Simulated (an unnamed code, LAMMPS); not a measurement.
# Amorphous polyacrylonitrile (as short chains C14N4H18) at 360 K (108 atoms): cost and accuracy of settings, part 2 of 3

Aim: see how far forces, energy, pressure and gap of amorphous polyacrylonitrile (as short chains C14N4H18) at 360 K (108 atoms) move when the settings change, and what each change costs. A setting counts as converged where the r.m.s. difference of forces stays under 1 % of the r.m.s. force.

unnamed code; Kohn-Sham DFT, PBE+D4, PAW (set soft_2), plane waves.

The cell: 42 C, 12 N and 54 H. The network of contacts between molecules at the start is that of the classical potential that made the cell. The density was typed from a rule of thumb and may lie off the real one at this temperature. Only the Γ point is sampled, in a cell whose shortest periodic width is 10 Å.

So far. Step 3 (Plane-wave single point): The r.m.s. force component of 0.97 eV/Å and the pressure of 1.2 GPa set the scale for the differences below.

**4. Functional revPBE+D4**

This functional strengthens the gradient correction of exchange, which tends to weaken binding against PBE. Besides, the parameters of the dispersion term change with the functional.

This step: Kohn-Sham DFT, revPBE+D4, PAW (set soft_2), plane waves (unnamed code).

Input file input.yaml:

```yaml
crystal:
  lattice:
    - [10.34621, 0.0, 0.0]
    - [0.0, 10.34621, 0.0]
    - [0.0, 0.0, 10.34621]
  atoms:
    [... the 108 atom lines of step 3 ...]
kpoints:
  mp_grid: { grid: [1, 1, 1] }
hamiltonian:
  xc: revpbe
  dispersion: d4
scf:
  occupations: { method: fermi_dirac, width: 0.025 }
output:
  forces: true
  stress: true
  populations: true
  dos:
    method: { smearing: { sigma: 0.1 } }
    de: 0.1
    projected: { site_lists: { C: [C], H: [H], "N": ["N"] } }
  eigenvalues: true
```

On the command line:

```sh
$ dft run input.yaml --threads 4 --pin off --max-ram 8192MiB --backend cpu --events-out ev --progress --plain --runs-dir out
```

Numbers of over 12 decimals in the logs are rounded to 6 here.

Output:

```text
[...]
Crystal: 108 atoms, lattice volume = 1107.500 Å³
Basis set: ecut = 420 eV, 21631 PW (Γ), exchange–correlation on 144×144×144 points (8 copies of the dense FFT grid, shifted against one another)
Bands: 249, of which v1, the nominal top of the filled ones, is band 141 counted from 1 (140 counted from 0)
Symmetry: 1 space group operations
[...]
k-points: 1
[...]
SCF iter   1: F=—  HF=-16073.674639 eV  |F-HF|=—  |Δ(HF+E_count)|=         —  Δρ=6.50e-3  dr2=5.94e-1  ethr=1.77e-3  ⟨swp⟩=6.0  Hψ=1153  notcnv=0  defer=29
[...]
SCF iter   9: F=—  HF=-16073.656467 eV  |F-HF|=—  |Δ(HF+E_count)|=   5.10e-7  Δρ=5.68e-6  dr2=3.26e-7  ethr=2.96e-9  ⟨swp⟩=2.0  Hψ=283  notcnv=0  defer=103
SCF iter  10: F=-16073.656468 eV  HF=-16073.656468 eV  |F-HF|=4.96e-9  |Δ(HF+E_count)|=   3.70e-7  Δρ=2.45e-6  dr2=7.64e-8  ethr=3.55e-11  ⟨swp⟩=14.0  Hψ=1529  notcnv=0
SCF 1 converged in 10 iterations: F = -16073.656468 eV  dr2 = 7.64e-8
[...]
SCF converged after 10 iterations
Free energy (F): -16073.656468 eV
[...]
Internal energy: -16073.656468 eV  (E = F + TS)
E sigma→0 (E₀):  -16073.656468 eV
Fermi energy:    1.382767 eV
[...]
Σ components = -16073.656468   (vs F -16073.656468, Δ=0.00e0)
--- Forces (eV/Å), atoms counted from 1 ---
  atom   1  C      0.33192988    -0.66749262    -0.48277421
  atom   2  C     -0.73023109    -0.57824508    -0.92864066
  atom   3  C      0.65900762    -0.80160387    -0.45593444
  atom   4  C     -3.20902566     2.76042741    -3.75911636
[...]
atom 108  H      0.94336442    -1.10778739    -1.03522899
  max |Σ_I F_I| component: 1.88e-4 eV/Å
--- Stress (GPa, compression-positive) ---
        0.558364      -1.213066       0.715443
       -1.213066       1.439240      -1.126851
        0.715444      -1.126850       2.304201
  P = ⅓ Tr σ = 1.4339 GPa (14.339 kbar)
--- Band table (eV) ---
[...]
--- Löwdin populations: 108 sites ---
  site symbol       q [e]
     0      C      4.4325
     1      C      4.2423
     2      C      4.1224
[...]
107      H      0.8209
  spilling = 0.012628 (of n_electrons = 282.000000)
```

Elapsed: 11 s, on 4 threads of Arm Neoverse V2, shared host; peak memory 1.1 GiB; 41 s of CPU time.

Forces differ from the reference by 67 meV/Å r.m.s., 6.9 % of their size; the pressure by +0.21 GPa and the gap by +0.11 eV.

**5. Functional PBE0+D4**

PBE0 mixes in a quarter of exact exchange at all ranges. Besides, the parameters of the dispersion term change with the functional.

This step: Kohn-Sham DFT, PBE0+D4, PAW (set soft_2), plane waves (unnamed code).

input.yaml, as its differences from that of step 4:

```diff
@@ -10,3 +10,3 @@
 hamiltonian:
-  xc: revpbe
+  xc: pbe0
   dispersion: d4
@@ -17,3 +17,3 @@
   stress: true
-  populations: true
+  populations: intrinsic
   dos:
```

Output:

```text
Warning: output.stress: scf.convergence.dr2_threshold = 1e-7 eV (the SCF's general default) is looser than the 1.6e-9 eV advised for a printed stress (1e-10 eV for each atom of the cell: 108, of which 16 are counted). What an SCF threshold leaves in a stress goes as its square root, and in the free energy as the threshold itself, and one threshold admits the most on a small cell: [...]
Warning: output.stress: scf.exx.energy_threshold = 1e-6 eV is looser than the 1.6e-7 eV advised for a stress under a hybrid functional (1e-8 eV for each atom of the cell: 108, of which 16 are counted). Every SCF of the exchange loop can meet its threshold on dr2 while the loop round them stops early: [...]
[...]
Crystal: 108 atoms, lattice volume = 1107.500 Å³
Basis set: ecut = 420 eV, 21631 PW (Γ), exchange–correlation on 144×144×144 points (8 copies of the dense FFT grid, shifted against one another)
Bands: 249, of which v1, the nominal top of the filled ones, is band 141 counted from 1 (140 counted from 0)
Symmetry: 1 space group operations
[...]
k-points: 1
[...]
SCF iter   1: F=—  HF=-16005.392892 eV  |F-HF|=—  |Δ(HF+E_count)|=         —  Δρ=5.17e-3  dr2=4.42e-1  ethr=1.77e-3  ⟨swp⟩=11.0  Hψ=1392  notcnv=0
[...]
SCF iter   5: F=-16005.360596 eV  HF=-16005.360929 eV  |F-HF|=3.33e-4  |Δ(HF+E_count)|=   3.43e-3  Δρ=3.11e-4  dr2=1.07e-3  ethr=1.29e-6  ⟨swp⟩=3.0  Hψ=483  notcnv=0
SCF 1 stopped early in 5 iterations: F = -16005.360596 eV  dr2 = 1.07e-3
[...]
Exchange kernel: α = 0.2500, full range, Wigner–Seitz truncation, v(0) = 3668.6430 eV·Å³, q-mesh 1×1×1, nearest image of the exchange supercell L = 10.35 Å, pair-density grid 50×50×50, without the augmentation charges, whose exchange is taken in its separable form (sized by the pseudopotential files, 72×72×72 at the most)
Frozen-core exchange: fock
SCF iter   1: F=—  HF=-16009.212109 eV  |F-HF|=—  |Δ(HF+E_count)|=         —  Δρ=5.82e-3  dr2=2.18e-1  ethr=3.78e-6  ⟨swp⟩=12.0  Hψ=1403  notcnv=0
[...]
SCF iter   7: F=—  HF=-16009.226904 eV  |F-HF|=—  |Δ(HF+E_count)|=   9.00e-5  Δρ=6.60e-5  dr2=8.24e-5  ethr=7.09e-8  ⟨swp⟩=3.0  Hψ=465  notcnv=0
SCF iter   8: F=-16009.226888 eV  HF=-16009.226889 eV  |F-HF|=8.52e-7  |Δ(HF+E_count)|=   1.44e-5  Δρ=1.71e-5  dr2=1.49e-5  ethr=2.21e-8  ⟨swp⟩=3.0  Hψ=443  notcnv=0
SCF 2 stopped early in 8 iterations: F = -16009.226888 eV  dr2 = 1.49e-5
  Residual-converged pass: ⟨swp⟩=4.0  Hψ=576  notcnv=0  max |occ|·‖R‖ = 3.8e-6 eV (tolerance 6.7e-6 eV)  dr2=1.50e-5  dr2_onsite=7.51e-8  max |Δocc| = 0.0e0
[...]
hybrid outer 1: dexx = +9.891e-2 eV, tail = 6.59e-5 eV
[...]
Frozen-core exchange: fock
SCF iter   1: F=—  HF=-16009.226681 eV  |F-HF|=—  |Δ(HF+E_count)|=         —  Δρ=4.36e-5  dr2=2.86e-5  ethr=1.17e-7  ⟨swp⟩=9.0  Hψ=740  notcnv=0
[...]
SCF iter   5: F=—  HF=-16009.226677 eV  |F-HF|=—  |Δ(HF+E_count)|=   3.67e-8  Δρ=1.54e-6  dr2=2.00e-8  ethr=1.26e-11  ⟨swp⟩=9.0  Hψ=674  notcnv=0
SCF iter   6: F=-16009.226677 eV  HF=-16009.226677 eV  |F-HF|=8.11e-10  |Δ(HF+E_count)|=   3.95e-9  Δρ=4.21e-7  dr2=2.57e-9  ethr=6.29e-12  ⟨swp⟩=3.0  Hψ=397  notcnv=0
SCF 3 converged in 6 iterations: F = -16009.226677 eV  dr2 = 2.57e-9
[...]
hybrid outer 2: dexx = +1.805e-6 eV, tail = 9.57e-9 eV, Δε = 1.17e-3 eV (about 1.74e-5 eV left of the loop's levels), ΔF = 8.09e-3 eV/Å (tail 5.57e-4)
hybrid SCF converged: 2 outer / 14 inner (+5 warm-up), last move |dexx| = 1.80e-6 eV, tail = 9.57e-9 eV
Stability not checked: this state was not tested for a lower state beside it, because the functional holds exact exchange (a hybrid, or Hartree-Fock), whose exchange loop this test does not read (fock_operator; see scf.lower_state_search)
Free energy (F): -16009.226677 eV
Frozen-core exchange: fock
[...]
Internal energy: -16009.226677 eV  (E = F + TS)
E sigma→0 (E₀):  -16009.226677 eV
Fermi energy:    1.026772 eV
[...]
Σ components = -16009.226677   (vs F -16009.226677, Δ=1.82e-12)
--- Forces (eV/Å), atoms counted from 1 ---
  atom   1  C      0.29335317    -0.65295832    -0.43136065
  atom   2  C     -0.74803810    -0.77060855    -0.97624092
  atom   3  C      0.60553672    -0.68271490    -0.45896274
  atom   4  C     -2.10190082     2.26243380    -2.94439022
[...]
atom 108  H      0.90965600    -0.92873211    -0.98776631
  max |Σ_I F_I| component: 2.16e-4 eV/Å
--- Stress (GPa, compression-positive) ---
       -2.293842      -0.952592       0.908271
       -0.952592      -1.344200      -1.626864
        0.908272      -1.626864      -0.709775
  P = ⅓ Tr σ = -1.4493 GPa (-14.493 kbar)
--- Band table (eV) ---
[...]
--- intrinsic populations: 108 sites ---
  site symbol       q [e]
     0      C      4.4968
     1      C      4.2928
     2      C      4.1702
[...]
107      H      0.8336
  spilling = 0.000000 (of n_electrons = 282.000000)
```

The job ended after 1.8 min (4 threads; peak memory 2.4 GiB).

The program notes that the exchange threshold is loose for the stress and the SCF threshold is loose for the stress.

Forces differ from the reference by 428 meV/Å r.m.s., 44 % of their size; the pressure by -2.7 GPa and the gap by +2.3 eV. It took 1.8 min and 19 cycles; the reference's time can't be set against it, since the two runs asked for unlike analyses.

**6. Support functions high**

With localised support functions most steps grow linearly with size, though the diagonalisation grows faster unless the density matrix is cut; this run measures error and cost at this size.

This step: Kohn-Sham DFT, PBE+D4, PAW (set soft_2), localised support functions (high) (unnamed code).

input.yaml, the sections that differ from step 5:

```yaml
hamiltonian:
  xc: pbe
  dispersion: d4
scf:
  occupations: { method: fermi_dirac, width: 0.025 }
  eigensolver: { kind: { support_functions: { accuracy: high } } }
  max_iter: 150
output:
  forces: true
  stress: true
  populations: true
  dos:
    method: { smearing: { sigma: 0.08 } }
    de: 0.1
    projected: { site_lists: { C: [C], H: [H], "N": ["N"] } }
  eigenvalues: true
# crystal, kpoints: as in step 5
```

Output:

```text
Warning: scf.eigensolver.kind.support_functions: disabling space-group detection — the functions' gradient is summed over unrotated k-points, so no spatial operation reduces the k-mesh or symmetrises the density; time reversal is kept, so that k and −k are solved as one point where they differ and the mesh holds both, and exact exchange and, on two spinor components, a DFT+U term hold to it where the run has them: [...]
settings of this run that can trade accuracy for cost: scf.eigensolver.kind.support_functions [...]
[...]
Crystal: 108 atoms, lattice volume = 1107.500 Å³
Basis set: ecut = 420 eV, 21631 PW (Γ), exchange–correlation on 180×180×180 points (8 copies of the dense FFT grid, shifted against one another)
Bands: 170, of which v1, the nominal top of the filled ones, is band 141 counted from 1 (140 counted from 0)
Symmetry: 1 space group operations
k-points: 1
[...]
SCF iter   1: F=—  HF=-16036.343598 eV  |F-HF|=—  |Δ(HF+E_count)|=         —  Δρ=1.10e-1  dr2=1.49e2  ethr=1.00e-1
[...]
SCF iter  18: F=—  HF=-16006.290004 eV  |F-HF|=—  |Δ(HF+E_count)|=   9.82e-5  Δρ=6.00e-7  dr2=6.17e-9  ethr=5.13e-12  κ⁻¹=1.8e-4(r=7)
SCF iter  19: F=-16006.290072 eV  HF=-16006.290072 eV  |F-HF|=3.73e-10  |Δ(HF+E_count)|=   6.84e-5  Δρ=2.78e-7  dr2=1.51e-9  ethr=2.19e-12
SCF 1 converged in 19 iterations: F = -16006.290775 eV  dr2 = 1.51e-9
[...]
output.dos: on the support functions the solved levels are converged up to 3.724 eV from the Fermi level, so that the curves end at 3.199 eV, below the run's highest bands: a larger scf.n_extra_bands or scf.max_iter (beside forces or a stress its default or more) can extend them
SCF converged after 19 iterations
[...]
Free energy (F): -16006.290775 eV
[...]
Internal energy: -16006.290775 eV  (E = F + TS)
E sigma→0 (E₀):  -16006.290775 eV
Fermi energy:    1.240304 eV
[...]
Σ components = -16006.290775   (vs F -16006.290775, Δ=0.00e0)
--- Forces (eV/Å), atoms counted from 1 ---
  atom   1  C      0.28628605    -0.62173361    -0.35931776
  atom   2  C     -0.72728368    -0.70309485    -1.02026260
  atom   3  C      0.69927300    -0.72434775    -0.33151494
  atom   4  C     -3.09432985     2.70439497    -3.67991514
[...]
atom 108  H      0.93191269    -1.14274810    -1.04334054
  max |Σ_I F_I| component: 2.32e-4 eV/Å
--- Stress (GPa, compression-positive) ---
        0.328904      -1.155527       0.756769
       -1.155527       1.181367      -1.202565
        0.756770      -1.202564       2.062980
  P = ⅓ Tr σ = 1.1911 GPa (11.911 kbar)
--- Band table (eV) ---
[...]
--- Löwdin populations: 108 sites ---
  site symbol       q [e]
     0      C      4.4426
     1      C      4.2477
     2      C      4.1255
[...]
107      H      0.8205
  spilling = 0.012167 (of n_electrons = 282.000000)
[...]
```

The job ended after 4.2 min (4 threads; peak memory 5 GiB; 16 min of CPU time).

The program notes that the band table was not solved further than the SCF left it and it switched symmetry off.

Keys that differ from the reference: support_functions.accuracy = "high" and scf.max_iter = 150.

Forces differ from the reference by 6.5 meV/Å r.m.s., 0.67 % of their size, within a tolerance of 1 %; the energy by -3.7 meV/atom and the pressure by -0.036 GPa. It took 4.2 min and 19 cycles; the reference's time can't be set against it, since the two runs asked for unlike analyses.

**7. Norm-conserving potentials (1240 eV)**

The potentials are swapped, which tests an error that a higher cutoff doesn't remove. Both sets freeze the same number of core electrons. Besides, the cutoff goes from 420 to 1240 eV.

This step: Kohn-Sham DFT, PBE+D4, norm-conserving pseudopotentials, plane waves (unnamed code).

input.yaml, as its differences from that of step 6:

```diff
@@ -12,6 +12,5 @@
   dispersion: d4
+  pseudopotentials: { kind: nc }
 scf:
   occupations: { method: fermi_dirac, width: 0.025 }
-  eigensolver: { kind: { support_functions: { accuracy: high } } }
-  max_iter: 150
 output:
```

Output:

```text
[...]
Crystal: 108 atoms, lattice volume = 1107.500 Å³
Basis set: ecut = 1240 eV, 109931 PW (Γ), exchange–correlation on 240×240×240 points (8 copies of the dense FFT grid, shifted against one another)
Bands: 249, of which v1, the nominal top of the filled ones, is band 141 counted from 1 (140 counted from 0)
Symmetry: 1 space group operations
[...]
k-points: 1
[...]
SCF iter   1: F=—  HF=-11343.193108 eV  |F-HF|=—  |Δ(HF+E_count)|=         —  Δρ=1.21e-1  dr2=1.65e2  ethr=3.10e-3  ⟨swp⟩=7.0  Hψ=1407  notcnv=0  defer=74
[...]
SCF iter  12: F=—  HF=-11282.194959 eV  |F-HF|=—  |Δ(HF+E_count)|=   8.81e-8  Δρ=7.61e-6  dr2=7.75e-7  ethr=4.23e-10  ⟨swp⟩=3.0  Hψ=287  notcnv=0  defer=104
SCF iter  13: F=-11282.194959 eV  HF=-11282.194959 eV  |F-HF|=2.48e-8  |Δ(HF+E_count)|=   1.76e-7  Δρ=1.61e-6  dr2=3.67e-8  ethr=3.55e-11  ⟨swp⟩=22.0  Hψ=2587  notcnv=0
SCF 1 converged in 13 iterations: F = -11282.194959 eV  dr2 = 3.67e-8
SCF converged after 13 iterations
Free energy (F): -11282.194959 eV
[...]
Internal energy: -11282.194959 eV  (E = F + TS)
E sigma→0 (E₀):  -11282.194959 eV
Fermi energy:    1.246084 eV
[...]
Σ components = -11282.194959   (vs F -11282.194959, Δ=0.00e0)
--- Forces (eV/Å), atoms counted from 1 ---
  atom   1  C      0.28564963    -0.62104141    -0.35785604
  atom   2  C     -0.72053580    -0.70800738    -1.02147741
  atom   3  C      0.71161153    -0.73270772    -0.31419613
  atom   4  C     -3.14387413     2.73556400    -3.72483307
[...]
atom 108  H      0.93007311    -1.13640566    -1.04134274
  max |Σ_I F_I| component: 1.32e-4 eV/Å
--- Stress (GPa, compression-positive) ---
        0.298275      -1.152389       0.761933
       -1.152389       1.147503      -1.217494
        0.761933      -1.217494       2.028853
  P = ⅓ Tr σ = 1.1582 GPa (11.582 kbar)
--- Band table (eV) ---
[...]
--- Löwdin populations: 108 sites ---
  site symbol       q [e]
     0      C      4.4166
     1      C      4.2298
     2      C      4.1164
[...]
107      H      0.8282
  spilling = 0.012787 (of n_electrons = 282.000000)
```

It took 46 s on 4 threads; peak memory 3.9 GiB; 3 min of CPU time.

Forces differ from the reference by 10 meV/Å r.m.s., 1.1 % of their size; the pressure by -0.069 GPa. It took 46 s and 13 cycles; the reference's time can't be set against it, since the two runs asked for unlike analyses.

**8. A run with a doubtful setting**

A doubtful change is made on purpose, to see how the program answers.

This step: Kohn-Sham DFT, PBE+D4, PAW (set soft_2), localised support functions (medium) (unnamed code).

input.yaml, the sections that differ from step 7:

```yaml
hamiltonian:
  xc: pbe
  dispersion: d4
scf:
  occupations: { method: fermi_dirac, width: 0.025 }
  eigensolver: { kind: { support_functions: { accuracy: medium, radius: 2.0 } } }
  max_iter: 50
output:
  forces: true
# crystal, kpoints: as in step 7
```

Output:

```text
Warning: scf.eigensolver.kind.support_functions: disabling space-group detection — the functions' gradient is summed over unrotated k-points, so no spatial operation reduces the k-mesh or symmetrises the density; time reversal is kept, so that k and −k are solved as one point where they differ and the mesh holds both, and exact exchange and, on two spinor components, a DFT+U term hold to it where the run has them: [...]
settings of this run that can trade accuracy for cost: scf.eigensolver.kind.support_functions [...]
Engine: dft, aarch64-unknown-linux-gnu
Pseudopotentials: kind: paw
Pseudopotential: C, paw, valence charge 4, recommended cutoff 420 eV (normal), C.paw
Pseudopotential: N, paw, valence charge 5, recommended cutoff 420 eV (normal), N.paw
Pseudopotential: H, paw, valence charge 1, recommended cutoff 420 eV (normal), H.paw
[... 5 lines on functional and potentials left out ...]
Error: SCF: the radius of support functions is under 3.22 Å, the least for these sites at the functions' level (scf.eigensolver.kind.support_functions.accuracy). Use scf.eigensolver.kind: auto, or type scf.eigensolver.kind.support_functions.radius at least as long, [...]
```

It took 3.2 s on 4 threads; peak memory 0.23 GiB.

The program refuses radii under 3.22 Å for these atoms at this level.

**9. The ladder side by side**

Each row is set against the plane-wave reference (Kohn-Sham DFT, PBE+D4, PAW (set soft_2), plane waves; r.m.s. force component 0.971 eV/Å). Energies are set beside the reference only for runs with its functional, potentials and electron count. Times are for 4 threads of Arm Neoverse V2, shared host. The reference's time includes ELF and grids, which some other runs skip.

```tsv
run	Δ force, r.m.s. (meV/Å)	share of r.m.s. force (%)	Δ energy (meV/atom)	Δ pressure (GPa)	Δ gap (eV)	cycles	time	host memory (GiB)
reference	-	-	-	-	-	10	11 s	1.1
functional revPBE+D4	66.8	6.88	-	0.207	0.112	10	11 s	1.1
functional PBE0+D4	428	44.1	-	-2.68	2.26	19	1.8 min	2.4
support functions high	6.47	0.666	-3.71	-0.0356	-2.0e-4	19	4.2 min	5.0
norm-conserving potentials (1240 eV)	10.4	1.07	-	-0.0685	-0.004	13	46 s	3.9
```

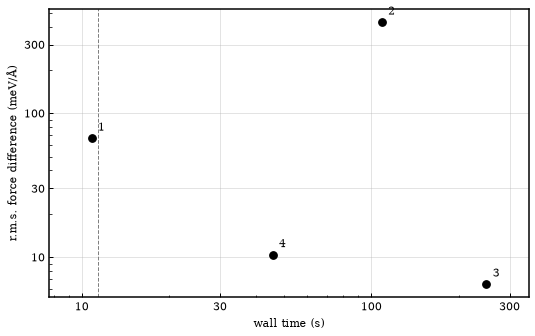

Force difference from the reference against wall time; the dashed line marks the reference's time. Points: 1 functional revPBE+D4; 2 functional PBE0+D4; 3 support functions high; 4 norm-conserving potentials (1240 eV).

(Part 2 of 3 ends here.)

[Logs are printed without paths, hosts, clocks, repeated set-up lines and the standing remarks that a program may print on its own settings, such as how far it seeks lower states.]

[Hosts, paths, dates, database ids (printed as entryN), source tags and the programs' standing remarks are cut or masked in the printed files.]
